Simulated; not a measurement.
Molecular dynamics of Si$_{2}$H$_{8}$O$_{2}$ (part 1 of 3)

The run: molecular dynamics of Si$_{2}$H$_{8}$O$_{2}$. Method and program: RKS LDA/def2-SVP.

It belongs to a series of runs on one base structure; here: dynamics from the highest image of the converged band.

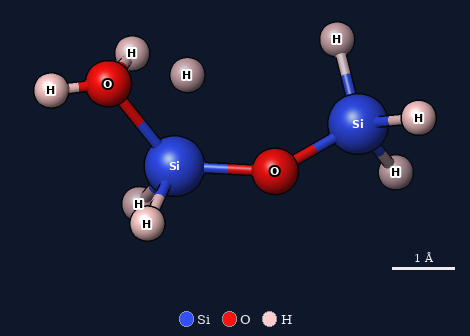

**Figure 1.** The input geometry (ball-and-stick view, seen at a tilt).

Results in brief

| quantity | value |
| --- | --- |
| outcome | finished |
| mean temperature over the second half | 1042 K |
| trajectory | 200 steps, 100 fs |
| ensemble | nve |
| temperature in the input | 300.0 K |
| time step | 0.5 fs |
| potential energy (last step) | −19878.2791 eV |
| mean-field energy (last step) | −19878.2791 eV |
| largest force (length of the vector) (last step) | 3.688 eV/Å |
| hardware | 2 threads of Intel Xeon (Sapphire Rapids), 16 GiB of memory available, shared host |
| wall time | 2.3 min (CPU time 4.4 min) |
| peak memory | 0.17 GiB |

Notes

So short a trajectory is not equilibrated.

Input file
```yaml
crystal:
  periodic: [false, false, false]
  atoms:
    - { symbol: Si, position_ang: [0.759417, 0.022392, -0.764278] }
    - { symbol: O, position_ang: [0.746011, 1.898632, -0.889751] }
    - { symbol: O, position_ang: [-0.58427, -0.87994, -0.370107] }
    - { symbol: Si, position_ang: [-1.449447, -1.245088, 1.000088] }
    - { symbol: H, position_ang: [0.664473, -0.062475, -2.274959] }
    - { symbol: H, position_ang: [2.120559, -0.555355, -0.459526] }
    - { symbol: H, position_ang: [0.88605, 1.740263, 0.204238] }
    - { symbol: H, position_ang: [0.739703, 0.730361, 0.827136] }
    - { symbol: H, position_ang: [1.288796, 2.435951, -1.512003] }
    - { symbol: H, position_ang: [-1.26139, -0.179052, 2.052362] }
    - { symbol: H, position_ang: [-1.006318, -2.571645, 1.559311] }
    - { symbol: H, position_ang: [-2.903582, -1.334145, 0.627391] }
basis:
  gaussian: { orbitals: def2-SVP }
hamiltonian:
  xc: lda
md:
  timestep: 0.5
  n_steps: 200
  ensemble: nve
  temperature: 300.0
  initial_velocities: maxwell_boltzmann
  seed: 4110
```

Run as:
```bash
dft run input.yaml --threads 2 --pin off --max-ram 3072MiB --backend cpu --events-out ev --progress --plain --runs-dir out
```

Output
```
Engine: dft, x86_64-unknown-linux-gnu
Functional definition: SPW92
  exchange = slater_x
  correlation = pw_c
1142 factors; their error is unknown
mean field evaluation 1: about -19868.9961 eV, gradient 6.8e1 eV
mean field evaluation 2: about -19827.7499 eV, gradient 1.6e2 eV
mean field evaluation 4: about -19876.8996 eV, gradient 1.5e1 eV
mean field evaluation 8: about -19877.3091 eV, gradient 1.1e-1 eV
mean field evaluation 16: about -19877.2351 eV, gradient 1.8e-4 eV
mean field -19877.23507138 eV, -730.4749155993 hartree, gradient 1.0e-5 eV, S^2 0.000000; 0 other end points of the search recorded, 0 dependent functions left out
the calculation of the forces begins
reference -19877.23511088 eV, -730.4749170508 hartree; 26, 26 occupied and 78, 78 virtual orbitals, 1142 factors
md step     0: t =     0.00 fs  T =   300.0 K  F+E_penalty+E_count = -19877.23507138 eV  E_kin = 0.387780 eV  conserved = -19876.84729138 eV  (27 SCF iters)
these checks for a lower state are left out or cut short: starts, cluster_reference, orbital_swaps, neighbouring_geometries, increment
1142 factors; their error is unknown
mean field -19877.22914836 eV, -730.4746979324 hartree, gradient 1.1e-5 eV, S^2 0.000000; 0 other end points of the search recorded, 0 dependent functions left out
the calculation of the forces begins
reference -19877.22918789 eV, -730.4746993852 hartree; 26, 26 occupied and 78, 78 virtual orbitals, 1142 factors
md step     1: t =     0.50 fs  T =   295.4 K  F+E_penalty+E_count = -19877.22914836 eV  E_kin = 0.381892 eV  conserved = -19876.84725680 eV  (29 SCF iters)
[... from here on the SCF iterations and repeated set-up lines of each step are left out, up to the last step ...]
md step     2: t =     1.00 fs  T =   280.5 K  F+E_penalty+E_count = -19877.20971978 eV  E_kin = 0.362629 eV  conserved = -19876.84709046 eV  (31 SCF iters)
md step     3: t =     1.50 fs  T =   257.4 K  F+E_penalty+E_count = -19877.17955858 eV  E_kin = 0.332748 eV  conserved = -19876.84681092 eV  (30 SCF iters)
md step     4: t =     2.00 fs  T =   229.6 K  F+E_penalty+E_count = -19877.14321076 eV  E_kin = 0.296750 eV  conserved = -19876.84646117 eV  (29 SCF iters)
md step     5: t =     2.50 fs  T =   201.3 K  F+E_penalty+E_count = -19877.10630585 eV  E_kin = 0.260204 eV  conserved = -19876.84610177 eV  (30 SCF iters)
md step     6: t =     3.00 fs  T =   177.0 K  F+E_penalty+E_count = -19877.07458832 eV  E_kin = 0.228788 eV  conserved = -19876.84580035 eV  (31 SCF iters)
md step     7: t =     3.50 fs  T =   160.3 K  F+E_penalty+E_count = -19877.05286388 eV  E_kin = 0.207252 eV  conserved = -19876.84561193 eV  (30 SCF iters)
md step     8: t =     4.00 fs  T =   153.6 K  F+E_penalty+E_count = -19877.04414864 eV  E_kin = 0.198587 eV  conserved = -19876.84556182 eV  (31 SCF iters)
md step     9: t =     4.50 fs  T =   157.5 K  F+E_penalty+E_count = -19877.04927736 eV  E_kin = 0.203639 eV  conserved = -19876.84563867 eV  (31 SCF iters)
md step    10: t =     5.00 fs  T =   171.2 K  F+E_penalty+E_count = -19877.06706831 eV  E_kin = 0.221265 eV  conserved = -19876.84580282 eV  (30 SCF iters)
md step    11: t =     5.50 fs  T =   192.6 K  F+E_penalty+E_count = -19877.09492447 eV  E_kin = 0.248920 eV  conserved = -19876.84600425 eV  (30 SCF iters)
md step    12: t =     6.00 fs  T =   219.3 K  F+E_penalty+E_count = -19877.12960391 eV  E_kin = 0.283403 eV  conserved = -19876.84620069 eV  (30 SCF iters)
md step    13: t =     6.50 fs  T =   248.7 K  F+E_penalty+E_count = -19877.16789182 eV  E_kin = 0.321526 eV  conserved = -19876.84636575 eV  (29 SCF iters)
md step    14: t =     7.00 fs  T =   278.9 K  F+E_penalty+E_count = -19877.20704048 eV  E_kin = 0.360553 eV  conserved = -19876.84648760 eV  (29 SCF iters)
md step    15: t =     7.50 fs  T =   308.2 K  F+E_penalty+E_count = -19877.24499797 eV  E_kin = 0.398438 eV  conserved = -19876.84656045 eV  (29 SCF iters)
md step    16: t =     8.00 fs  T =   335.7 K  F+E_penalty+E_count = -19877.28053994 eV  E_kin = 0.433965 eV  conserved = -19876.84657488 eV  (30 SCF iters)
md step    17: t =     8.50 fs  T =   361.2 K  F+E_penalty+E_count = -19877.31341204 eV  E_kin = 0.466889 eV  conserved = -19876.84652273 eV  (29 SCF iters)
md step    18: t =     9.00 fs  T =   385.3 K  F+E_penalty+E_count = -19877.34446949 eV  E_kin = 0.498068 eV  conserved = -19876.84640151 eV  (26 SCF iters)
md step    19: t =     9.50 fs  T =   409.6 K  F+E_penalty+E_count = -19877.37571880 eV  E_kin = 0.529498 eV  conserved = -19876.84622038 eV  (29 SCF iters)
md step    20: t =    10.00 fs  T =   436.4 K  F+E_penalty+E_count = -19877.41012928 eV  E_kin = 0.564116 eV  conserved = -19876.84601351 eV  (29 SCF iters)
md step    21: t =    10.50 fs  T =   468.3 K  F+E_penalty+E_count = -19877.45109576 eV  E_kin = 0.605260 eV  conserved = -19876.84583528 eV  (29 SCF iters)
md step    22: t =    11.00 fs  T =   507.4 K  F+E_penalty+E_count = -19877.50159166 eV  E_kin = 0.655842 eV  conserved = -19876.84574956 eV  (28 SCF iters)
md step    23: t =    11.50 fs  T =   555.0 K  F+E_penalty+E_count = -19877.56318879 eV  E_kin = 0.717380 eV  conserved = -19876.84580885 eV  (28 SCF iters)
md step    24: t =    12.00 fs  T =   610.6 K  F+E_penalty+E_count = -19877.63526401 eV  E_kin = 0.789236 eV  conserved = -19876.84602835 eV  (28 SCF iters)
md step    25: t =    12.50 fs  T =   671.8 K  F+E_penalty+E_count = -19877.71478073 eV  E_kin = 0.868415 eV  conserved = -19876.84636572 eV  (27 SCF iters)
md step    26: t =    13.00 fs  T =   735.1 K  F+E_penalty+E_count = -19877.79696173 eV  E_kin = 0.950247 eV  conserved = -19876.84671499 eV  (28 SCF iters)
md step    27: t =    13.50 fs  T =   796.8 K  F+E_penalty+E_count = -19877.87688369 eV  E_kin = 1.029939 eV  conserved = -19876.84694513 eV  (29 SCF iters)
md step    28: t =    14.00 fs  T =   854.4 K  F+E_penalty+E_count = -19877.95137827 eV  E_kin = 1.104392 eV  conserved = -19876.84698673 eV  (29 SCF iters)
md step    29: t =    14.50 fs  T =   907.5 K  F+E_penalty+E_count = -19878.01994603 eV  E_kin = 1.173031 eV  conserved = -19876.84691500 eV  (27 SCF iters)
md step    30: t =    15.00 fs  T =   956.7 K  F+E_penalty+E_count = -19878.08357505 eV  E_kin = 1.236663 eV  conserved = -19876.84691188 eV  (28 SCF iters)
md step    31: t =    15.50 fs  T =  1001.9 K  F+E_penalty+E_count = -19878.14212219 eV  E_kin = 1.295033 eV  conserved = -19876.84708965 eV  (28 SCF iters)
md step    32: t =    16.00 fs  T =  1040.9 K  F+E_penalty+E_count = -19878.19279717 eV  E_kin = 1.345444 eV  conserved = -19876.84735354 eV  (27 SCF iters)
md step    33: t =    16.50 fs  T =  1070.8 K  F+E_penalty+E_count = -19878.23159061 eV  E_kin = 1.384103 eV  conserved = -19876.84748768 eV  (29 SCF iters)
md step    34: t =    17.00 fs  T =  1090.1 K  F+E_penalty+E_count = -19878.25644634 eV  E_kin = 1.409092 eV  conserved = -19876.84735401 eV  (29 SCF iters)
md step    35: t =    17.50 fs  T =  1100.4 K  F+E_penalty+E_count = -19878.26937581 eV  E_kin = 1.422393 eV  conserved = -19876.84698301 eV  (29 SCF iters)
md step    36: t =    18.00 fs  T =  1106.0 K  F+E_penalty+E_count = -19878.27608934 eV  E_kin = 1.429567 eV  conserved = -19876.84652262 eV  (27 SCF iters)
md step    37: t =    18.50 fs  T =  1112.2 K  F+E_penalty+E_count = -19878.28377448 eV  E_kin = 1.437630 eV  conserved = -19876.84614474 eV  (27 SCF iters)
md step    38: t =    19.00 fs  T =  1123.7 K  F+E_penalty+E_count = -19878.29841657 eV  E_kin = 1.452438 eV  conserved = -19876.84597891 eV  (27 SCF iters)
md step    39: t =    19.50 fs  T =  1142.4 K  F+E_penalty+E_count = -19878.32273158 eV  E_kin = 1.476652 eV  conserved = -19876.84607987 eV  (27 SCF iters)
md step    40: t =    20.00 fs  T =  1167.3 K  F+E_penalty+E_count = -19878.35524481 eV  E_kin = 1.508821 eV  conserved = -19876.84642426 eV  (28 SCF iters)
md step    41: t =    20.50 fs  T =  1194.3 K  F+E_penalty+E_count = -19878.39065947 eV  E_kin = 1.543749 eV  conserved = -19876.84690998 eV  (28 SCF iters)
md step    42: t =    21.00 fs  T =  1217.8 K  F+E_penalty+E_count = -19878.42149255 eV  E_kin = 1.574123 eV  conserved = -19876.84736923 eV  (28 SCF iters)
md step    43: t =    21.50 fs  T =  1232.5 K  F+E_penalty+E_count = -19878.44072854 eV  E_kin = 1.593117 eV  conserved = -19876.84761122 eV  (28 SCF iters)
md step    44: t =    22.00 fs  T =  1235.7 K  F+E_penalty+E_count = -19878.44474081 eV  E_kin = 1.597221 eV  conserved = -19876.84752002 eV  (27 SCF iters)
md step    45: t =    22.50 fs  T =  1228.4 K  F+E_penalty+E_count = -19878.43494770 eV  E_kin = 1.587774 eV  conserved = -19876.84717354 eV  (27 SCF iters)
md step    46: t =    23.00 fs  T =  1214.4 K  F+E_penalty+E_count = -19878.41652578 eV  E_kin = 1.569682 eV  conserved = -19876.84684405 eV  (28 SCF iters)
md step    47: t =    23.50 fs  T =  1197.3 K  F+E_penalty+E_count = -19878.39436414 eV  E_kin = 1.547589 eV  conserved = -19876.84677556 eV  (28 SCF iters)
md step    48: t =    24.00 fs  T =  1177.9 K  F+E_penalty+E_count = -19878.36951053 eV  E_kin = 1.522566 eV  conserved = -19876.84694439 eV  (28 SCF iters)
md step    49: t =    24.50 fs  T =  1154.6 K  F+E_penalty+E_count = -19878.33953112 eV  E_kin = 1.492438 eV  conserved = -19876.84709277 eV  (28 SCF iters)
md step    50: t =    25.00 fs  T =  1125.8 K  F+E_penalty+E_count = -19878.30223792 eV  E_kin = 1.455234 eV  conserved = -19876.84700409 eV  (28 SCF iters)
md step    51: t =    25.50 fs  T =  1092.6 K  F+E_penalty+E_count = -19878.25896408 eV  E_kin = 1.412299 eV  conserved = -19876.84666471 eV  (28 SCF iters)
md step    52: t =    26.00 fs  T =  1058.9 K  F+E_penalty+E_count = -19878.21491851 eV  E_kin = 1.368707 eV  conserved = -19876.84621176 eV  (27 SCF iters)
md step    53: t =    26.50 fs  T =  1030.0 K  F+E_penalty+E_count = -19878.17719159 eV  E_kin = 1.331381 eV  conserved = -19876.84581017 eV  (28 SCF iters)
md step    54: t =    27.00 fs  T =  1010.8 K  F+E_penalty+E_count = -19878.15218916 eV  E_kin = 1.306610 eV  conserved = -19876.84557946 eV  (28 SCF iters)
md step    55: t =    27.50 fs  T =  1004.3 K  F+E_penalty+E_count = -19878.14368081 eV  E_kin = 1.298102 eV  conserved = -19876.84557864 eV  (28 SCF iters)
md step    56: t =    28.00 fs  T =  1010.4 K  F+E_penalty+E_count = -19878.15181388 eV  E_kin = 1.306007 eV  conserved = -19876.84580725 eV  (28 SCF iters)
md step    57: t =    28.50 fs  T =  1026.6 K  F+E_penalty+E_count = -19878.17312161 eV  E_kin = 1.326919 eV  conserved = -19876.84620230 eV  (26 SCF iters)
md step    58: t =    29.00 fs  T =  1048.2 K  F+E_penalty+E_count = -19878.20156986 eV  E_kin = 1.354937 eV  conserved = -19876.84663319 eV  (28 SCF iters)
md step    59: t =    29.50 fs  T =  1070.5 K  F+E_penalty+E_count = -19878.23064797 eV  E_kin = 1.383720 eV  conserved = -19876.84692767 eV  (27 SCF iters)
md step    60: t =    30.00 fs  T =  1090.1 K  F+E_penalty+E_count = -19878.25602477 eV  E_kin = 1.409070 eV  conserved = -19876.84695489 eV  (27 SCF iters)
md step    61: t =    30.50 fs  T =  1106.8 K  F+E_penalty+E_count = -19878.27741406 eV  E_kin = 1.430662 eV  conserved = -19876.84675188 eV  (27 SCF iters)
md step    62: t =    31.00 fs  T =  1122.8 K  F+E_penalty+E_count = -19878.29786541 eV  E_kin = 1.451313 eV  conserved = -19876.84655236 eV  (27 SCF iters)
md step    63: t =    31.50 fs  T =  1140.1 K  F+E_penalty+E_count = -19878.32026135 eV  E_kin = 1.473666 eV  conserved = -19876.84659557 eV  (27 SCF iters)
md step    64: t =    32.00 fs  T =  1158.1 K  F+E_penalty+E_count = -19878.34388162 eV  E_kin = 1.497018 eV  conserved = -19876.84686313 eV  (27 SCF iters)
md step    65: t =    32.50 fs  T =  1174.0 K  F+E_penalty+E_count = -19878.36465034 eV  E_kin = 1.517553 eV  conserved = -19876.84709737 eV  (27 SCF iters)
md step    66: t =    33.00 fs  T =  1185.1 K  F+E_penalty+E_count = -19878.37888273 eV  E_kin = 1.531813 eV  conserved = -19876.84706932 eV  (27 SCF iters)
md step    67: t =    33.50 fs  T =  1191.4 K  F+E_penalty+E_count = -19878.38672764 eV  E_kin = 1.539955 eV  conserved = -19876.84677310 eV  (27 SCF iters)
md step    68: t =    34.00 fs  T =  1196.1 K  F+E_penalty+E_count = -19878.39242125 eV  E_kin = 1.546040 eV  conserved = -19876.84638134 eV  (27 SCF iters)
md step    69: t =    34.50 fs  T =  1203.6 K  F+E_penalty+E_count = -19878.40180679 eV  E_kin = 1.555711 eV  conserved = -19876.84609614 eV  (27 SCF iters)
md step    70: t =    35.00 fs  T =  1217.1 K  F+E_penalty+E_count = -19878.41925501 eV  E_kin = 1.573211 eV  conserved = -19876.84604363 eV  (27 SCF iters)
md step    71: t =    35.50 fs  T =  1237.3 K  F+E_penalty+E_count = -19878.44563610 eV  E_kin = 1.599389 eV  conserved = -19876.84624704 eV  (27 SCF iters)
md step    72: t =    36.00 fs  T =  1262.0 K  F+E_penalty+E_count = -19878.47785775 eV  E_kin = 1.631211 eV  conserved = -19876.84664670 eV  (27 SCF iters)
md step    73: t =    36.50 fs  T =  1286.3 K  F+E_penalty+E_count = -19878.50974481 eV  E_kin = 1.662617 eV  conserved = -19876.84712748 eV  (27 SCF iters)
md step    74: t =    37.00 fs  T =  1304.6 K  F+E_penalty+E_count = -19878.53386021 eV  E_kin = 1.686323 eV  conserved = -19876.84753738 eV  (27 SCF iters)
md step    75: t =    37.50 fs  T =  1312.3 K  F+E_penalty+E_count = -19878.54393508 eV  E_kin = 1.696222 eV  conserved = -19876.84771300 eV  (27 SCF iters)
md step    76: t =    38.00 fs  T =  1307.3 K  F+E_penalty+E_count = -19878.53740447 eV  E_kin = 1.689855 eV  conserved = -19876.84754947 eV  (27 SCF iters)
md step    77: t =    38.50 fs  T =  1291.8 K  F+E_penalty+E_count = -19878.51689406 eV  E_kin = 1.669781 eV  conserved = -19876.84711265 eV  (26 SCF iters)
md step    78: t =    39.00 fs  T =  1270.6 K  F+E_penalty+E_count = -19878.48905249 eV  E_kin = 1.642381 eV  conserved = -19876.84667189 eV  (27 SCF iters)
md step    79: t =    39.50 fs  T =  1248.6 K  F+E_penalty+E_count = -19878.46044863 eV  E_kin = 1.613928 eV  conserved = -19876.84652085 eV  (27 SCF iters)
md step    80: t =    40.00 fs  T =  1227.5 K  F+E_penalty+E_count = -19878.43330518 eV  E_kin = 1.586613 eV  conserved = -19876.84669182 eV  (27 SCF iters)
md step    81: t =    40.50 fs  T =  1205.4 K  F+E_penalty+E_count = -19878.40503162 eV  E_kin = 1.558106 eV  conserved = -19876.84692608 eV  (27 SCF iters)
md step    82: t =    41.00 fs  T =  1179.8 K  F+E_penalty+E_count = -19878.37197781 eV  E_kin = 1.525038 eV  conserved = -19876.84693971 eV  (27 SCF iters)
md step    83: t =    41.50 fs  T =  1150.4 K  F+E_penalty+E_count = -19878.33368198 eV  E_kin = 1.487027 eV  conserved = -19876.84665514 eV  (27 SCF iters)
md step    84: t =    42.00 fs  T =  1120.2 K  F+E_penalty+E_count = -19878.29419699 eV  E_kin = 1.447999 eV  conserved = -19876.84619822 eV  (27 SCF iters)
md step    85: t =    42.50 fs  T =  1094.3 K  F+E_penalty+E_count = -19878.26031866 eV  E_kin = 1.414549 eV  conserved = -19876.84577015 eV  (27 SCF iters)
md step    86: t =    43.00 fs  T =  1077.7 K  F+E_penalty+E_count = -19878.23852129 eV  E_kin = 1.392980 eV  conserved = -19876.84554140 eV  (27 SCF iters)
```
